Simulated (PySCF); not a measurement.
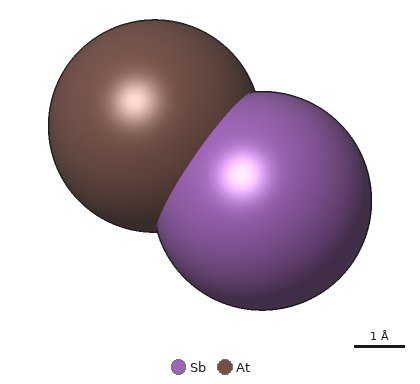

A diatomic species, drawn at its r2SCANh/def2-SVP (UKS) bond length. The species has charge +1 and is a spin doublet. Singly occupied orbitals: π↑. Program: PySCF 2.14.0; Sb def2-SVP with ECP28, At def2-SVP with ECP60; scalar-relativistic core potentials.

Give the equilibrium distance, the harmonic wavenumber and the dissociation energy to ground-configuration atoms with PBE/def2-SVP (UKS); PBE0/def2-SVP (UKS); PW91/def2-SVP (UKS); TPSS/def2-SVP (UKS); r2SCANh/def2-SVP (UKS).

The species is SbAt(+).

```csv
level,r_e (Å),ω_e (cm⁻¹),D_e (eV)
PBE/def2-SVP (UKS),2.706,206,3.44
PBE0/def2-SVP (UKS),2.675,218,3.06
PW91/def2-SVP (UKS),2.705,206,3.48
TPSS/def2-SVP (UKS),2.699,208,3.33
r2SCANh/def2-SVP (UKS),2.679,215,3.07
```
